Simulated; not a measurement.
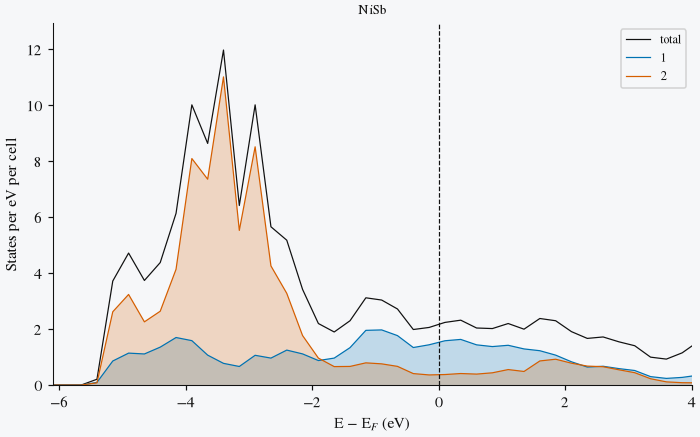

Density of states. Energies are counted from the Fermi level. The partial curves are projected on Löwdin-orthogonalised atomic shells.

The material is NiSb, space group Fm-3m (No. 225), 4 atoms in the cell; a = 3.94 Å, b = 3.94 Å, c = 5.58 Å, α = 90.00°, β = 90.00°, γ = 90.00°.

Computed with an electronic-structure code: DFT with PBE, PAW plane waves, Ueff = 5.2 eV on Ni d, spin-polarised, 6×6×4 k mesh, Gaussian smearing of 0.015 eV.

The numbered curves are projections. Which is which? The candidates: Ni 3d, Sb 5p.

1 is Sb 5p; 2 is Ni 3d.

Metal or insulator, and how many states lie at the Fermi level?

It is a metal. The density of states at the Fermi level is about 2.2 per eV and cell (mean within 0.25 eV), or 0.54 per atom.

This magnetic state lies 8 meV an atom above the lowest one found. The structure was built from a prototype or by substitution, so it need not be a known phase. The cell is at −6 GPa in this functional.

Run time: the run behind this (4 atoms in its input) took 92 s of wall time on one thread of Intel Xeon 6975P-C (Granite Rapids), with a peak memory of 0.77 GiB. The host was shared with other jobs. The program was a development build.
